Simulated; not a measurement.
**Run report: GeSi, single-point calculation (part 1 of 2)**

The run: single-point calculation of GeSi (R-3m, 4 atoms in the cell). Method and program: DFT, HSE06, plane waves, PAW, no spin polarisation (unnamed code).

The structure was built on a prototype by a generator. The geometry comes from this level: r2SCAN.

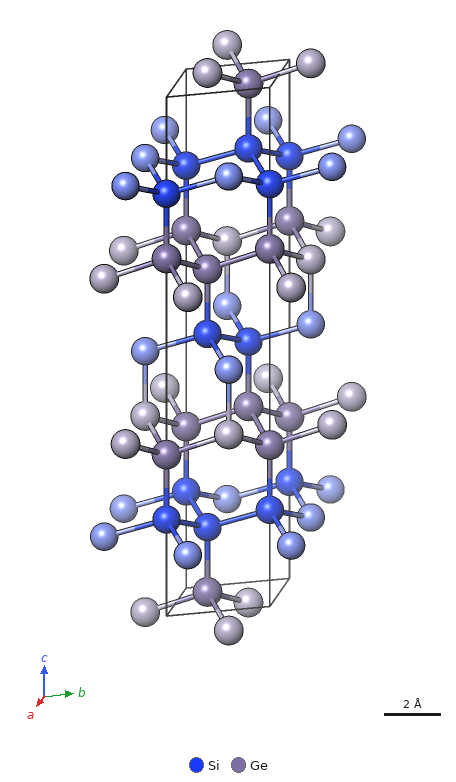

Figure 1. The input geometry (ball-and-stick view of the cell 3 times as large as that of the calculation, set on its symmetry axes, seen slightly off an axis; neighbours outside the cell are drawn fainter). Near neighbours in the crystal (not all of them lie inside the picture): Si has 1 Ge at 2.40 Å and 3 Si at 2.39 Å; Ge has 3 Ge at 2.42 Å and 1 Si at 2.40 Å.

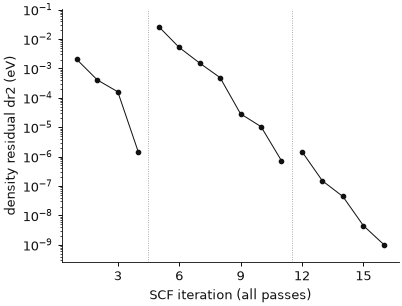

Figure 2. Convergence of the self-consistent field: density residual dr2 against the SCF iteration. The run starts with a semilocal functional; after that each stretch between dotted lines is one SCF of the hybrid functional between two exact rebuilds of the exchange operator by the outer loop. Early passes are stopped at a loose threshold. The passes take 4, 7 and 5 iterations.

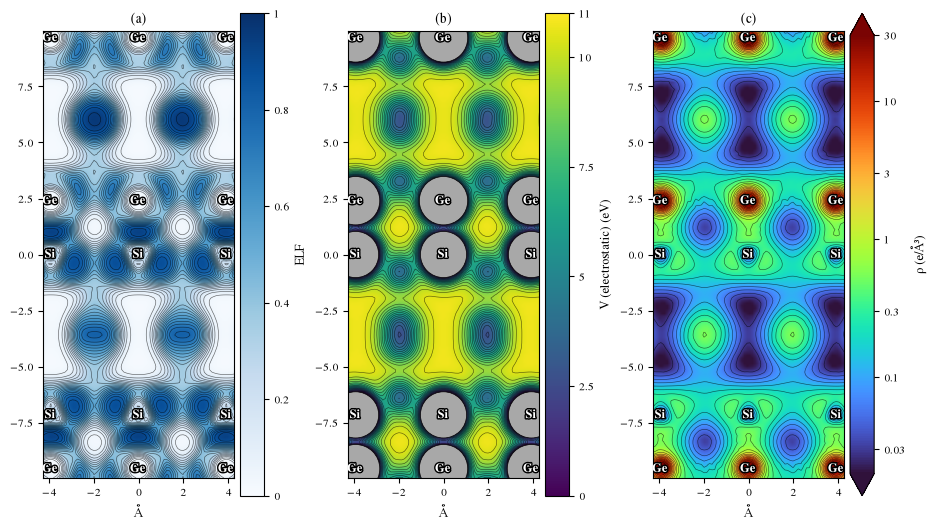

Figure 3. (a) ELF; (b) electrostatic potential (local pseudopotential plus Hartree) felt by an electron; (c) valence electron density on the (010) plane of the conventional cell. Grey discs, where drawn, cover atomic cores. Atoms in the plane: Si and Ge. Away from the nuclei the density in this plane falls to 0.02 e/Å³ at its lowest. Outside the cores the potential energy rises away from the atoms and is highest about 2.4 Å from the nearest atoms; outside the discs it spans about 10 eV, and its zero is arbitrary. Core electrons are frozen (PAW), so the fields are smoothed inside the atomic spheres.

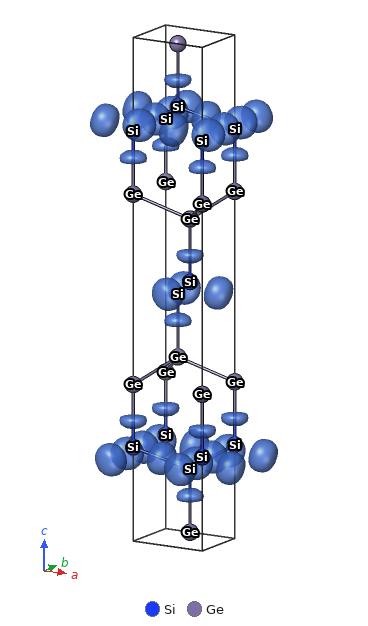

Figure 4. Isosurface of the electron localisation function at 0.85 (blue), seen slightly off an axis. Core shells and regions of very low density are left out. Sticks mark near contacts. The outline is the cell set on symmetry axes. Along the contacts the grid gives the following. Si–Si (2.39 Å): the ELF peaks at about 0.95 between the atoms, which marks a shared electron pair.

The input and output of the run follow.

### Input file
```yaml
crystal:
  lattice:
    - [1.9627184943, 1.133176051, 6.4105976066]
    - [-1.9627184943, 1.133176051, 6.4105976066]
    - [0.0, -2.2663521021, 6.4105976066]
  atoms:
    - { symbol: Si, position: [0.1861189418, 0.1861189418, 0.1861189418] }
    - { symbol: Ge, position: [0.6889769731, 0.6889769731, 0.6889769731] }
    - { symbol: Si, position: [0.8138810582, 0.8138810582, 0.8138810582] }
    - { symbol: Ge, position: [0.3110230269, 0.3110230269, 0.3110230269] }
kpoints:
  mp_grid: { grid: [4, 4, 4] }
  band_path:
    path:
      - [0.0, 0.0, 0.0]
      - [0.5, 0.5, 0.5]
      - [0.8125025078, 0.1874974922, 0.5]
      - [0.5, -0.1874974922, 0.1874974922]
      - [0.5, 0.0, 0.0]
      - [0.3437487461, -0.3437487461, 0.0]
      - [0.6562512539, 0.0, 0.3437487461]
      - [0.5, 0.0, 0.5]
      - [0.408854, 0.408854, -0.179688]
    npoints: 1
hamiltonian:
  xc: hse06
scf:
  occupations: { method: fixed }
  n_extra_bands: 5
output:
  forces: true
  stress: true
  eigenvalues: true
  write_density: true
  write_potential: true
  elf: true
  volumetric_format: npy
```

### Output
```
Warning: output.stress: scf.convergence.dr2_threshold = 1e-7 eV (the SCF's general default) is looser than the 4e-10 eV advised for a printed stress (1e-10 eV for each atom of the cell: 4). What an SCF threshold leaves in a stress goes as its square root, and in the free energy as the threshold itself, and one threshold admits the most on a small cell: of the crystals measured, under no hybrid functional and no lock of the moments, on runs that ended without the residual-converged pass, on stresses that held no estimate of that error, the worst erred by over 100 MPa in a component at 1e-7 eV an atom and by under 5 at 1e-10. Set scf.convergence.dr2_threshold to 4e-10 eV or tighter. The threshold is an SCF's pass mark: one that does not reach it within its budget of iterations ends unconverged, or closes short of it on a stop that the run arms, and scf.convergence.dr2_threshold's page says what that costs each kind of run
Warning: output.stress: scf.exx.energy_threshold = 1e-6 eV is looser than the 4e-8 eV advised for a stress under a hybrid functional (1e-8 eV for each atom of the cell: 4). Every SCF of the exchange loop can meet its threshold on dr2 while the loop round them stops early: no threshold on dr2 bounds what that leaves in the stress. Set scf.exx.energy_threshold to 4e-8 eV or tighter. The threshold is the loop's pass mark: a loop that does not reach it within its budget of cycles ends unconverged, and scf.exx.energy_threshold's page has the law
basis.fft_grid_basis auto: the FFT boxes are laid along the combinations [[1, -1, 0], [0, 1, 0], [0, -1, 1]] of the cell's own vectors, 3.925, 6.799 and 3.925 Å long. The dense box has 27×48×27 points. Along the cell's own vectors, as sized, it would have 48×48×48, 3.16 times as many. Of the 12 symmetry operations that the crystal satisfies within crystal.symmetry.tolerance (time reversal apart; of a slab, those that keep its plane) the dense box along the cell's own vectors carries 12, and the one as laid loses 8 of those. basis.fft_grid_basis: typed keeps the cell's own vectors: state it where this run's energies or levels are differenced outside the engine with another run's, or held beside a run that keeps those vectors. Those combinations have planes normal to reciprocal vector 3, as the cell's own vectors have. Each planar average written beside output.write_density, output.write_potential has a row for each plane of the box: 27. The volumetric files lie along those combinations, not along the cell's own vectors: a cube or XSF file states them, and fields.json those of NumPy files.
scf.n_extra_bands = 5 over 18 filled bands (N_el = 36.0): the run solves 23 bands
Engine: dft, x86_64-unknown-linux-gnu
Pseudopotentials: kind: paw
Pseudopotential: Si, paw, valence charge 4, recommended cutoff 420 eV (normal), Si.paw
Pseudopotential: Ge, paw, valence charge 14, recommended cutoff 420 eV (normal), Ge.paw
Functional definition: HSE06
  parameter a = 0.25
  parameter omega = 0.11/bohr
  exchange = pbe_x - a*pbe_x_sr(omega) + a*exact_x_sr(omega)
  correlation = pbe_c
davidson cushion auto → on  (no smearing: the cushion is to keep the highest requested band from converging to the state above it; pin scf.eigensolver.cushion to override)
Crystal: 4 atoms, lattice volume = 85.547 Å³
Basis set: ecut = 420 eV, 1701 PW (Γ), FFT grids on a1−a2, a2, −a2+a3, exchange–correlation on 54×96×54 points (8 copies of the dense FFT grid, shifted against one another)
Bands: 23, of which v1, the nominal top of the filled ones, is band 18 counted from 1 (17 counted from 0)
Symmetry: 12 space group operations
Space group: R-3m (ITA 166), of the structure as read, at distance tolerance 4.4e-5 Å
k-points: 13 of 64
Non-local potential: Si, projectors of the file, l = 0: 2, l = 1: 2, l = 2: 2
Non-local potential: Ge, projectors of the file, l = 0: 2, l = 1: 2, l = 2: 3, l = 3: 1
PAW form: soft (Blöchl's): semilocal exchange-correlation on the pseudo side does not see the compensation charge
PAW frozen core: Si, regenerated for the run's functional, and the local potential with it (the file was generated under x = pbe(κ = 0.804, μ = 0.2195149727645171), c = pbe(β = 0.06672455060314922))
PAW frozen core: Ge, regenerated for the run's functional, and the local potential with it (the file was generated under x = pbe(κ = 0.804, μ = 0.2195149727645171), c = pbe(β = 0.06672455060314922))
PAW one-centre angular grid: Si, 110 points (default); XC on 64 Gauss nodes
PAW one-centre angular grid: Ge, 590 points (default); XC on 64 Gauss nodes
Initial density: superposition of atomic densities (neutral atoms: chi_scale 0, normalization atom), corrected by the library's trained network
Initial wavefunctions: pseudopotential atomic-orbital guess
Functional: x = pbe(κ = 0.804, μ = 0.2195149727645171), c = pbe(β = 0.06672455060314922), warm-up for x = pbe(κ = 0.804, μ = 0.2195149727645171) + 0.25 (exact − pbe) at short range (hse, ω = 0.20786987370883472 Å⁻¹), c = pbe(β = 0.06672455060314922); HSE06 as pw.x's `hse` composes it (authors' and Libxc's form: `xc: wpbeh`)
SCF iter   1: F=—  HF=-9861.256871 eV  |F-HF|=—  |Δ(HF+E_count)|=         —  Δρ=1.59e-3  dr2=2.02e-3  ethr=1.77e-3  ⟨swp⟩=7.6  Hψ=1350  notcnv=0
preconditioner: auto → none  [insulator: Δε(μ)=0.515 eV  Ē_g=8.425 eV  n_scr=22 (ndim 8)  ℏωp=16.1 eV  f_vac=0.004]
SCF iter   2: F=—  HF=-9861.257119 eV  |F-HF|=—  |Δ(HF+E_count)|=   2.48e-4  Δρ=7.49e-4  dr2=4.07e-4  ethr=5.61e-6  ⟨swp⟩=5.5  Hψ=999  notcnv=0
SCF iter   3: F=—  HF=-9861.257192 eV  |F-HF|=—  |Δ(HF+E_count)|=   7.34e-5  Δρ=2.45e-4  dr2=1.61e-4  ethr=1.13e-6  ⟨swp⟩=3.8  Hψ=787  notcnv=0
iter 4 solved again at ethr=3.30e-9 eV; its pass at ethr=4.48e-7 eV (dr2=1.19e-6 eV) is discarded
SCF iter   4: F=-9861.257155 eV  HF=-9861.257154 eV  |F-HF|=7.89e-7  |Δ(HF+E_count)|=   3.80e-5  Δρ=5.12e-5  dr2=1.46e-6  ethr=3.30e-9  ⟨swp⟩=4.4  Hψ=1891  notcnv=0
SCF 1 stopped early in 4 iterations: F = -9861.257155 eV  dr2 = 1.46e-6
  greatest PAW one-centre occupation: 0.998 electrons in one spin orbital (limit 2), on the Ge atom at site 1 (counted from 0), in its partial waves of l = 2
Initial density: handed on by an earlier stage of this run
Initial wavefunctions: those handed on with the density
Functional: x = pbe(κ = 0.804, μ = 0.2195149727645171) + 0.25 (exact − pbe) at short range (hse, ω = 0.20786987370883472 Å⁻¹), c = pbe(β = 0.06672455060314922); HSE06 as pw.x's `hse` composes it (authors' and Libxc's form: `xc: wpbeh`)
Exchange kernel: α = 0.2500, screened, ω = 0.2079 Å⁻¹, Wigner–Seitz truncation, v(0) = 1034.2937 eV·Å³, q-mesh 4×4×4, nearest image of the exchange supercell L = 15.70 Å, pair-density grid 24×45×24, without the augmentation charges, whose exchange is taken in its separable form by FFT convolution over the k-point mesh (the finest that the files' search goes to), smooth part of the exact exchange by density-matrix convolution in up to 2.24 GiB of GPU memory as planned if the GPU has room (build and FFT work areas not counted)
Frozen-core exchange: fock
```

Run time: the HSE06 single point behind this (4 atoms in its input) took 55 s (wall time) on one NVIDIA H100 GPU, with 2 threads of AMD EPYC 7R13 (Zen 3). The host was shared with other jobs. The unnamed code was a development build.
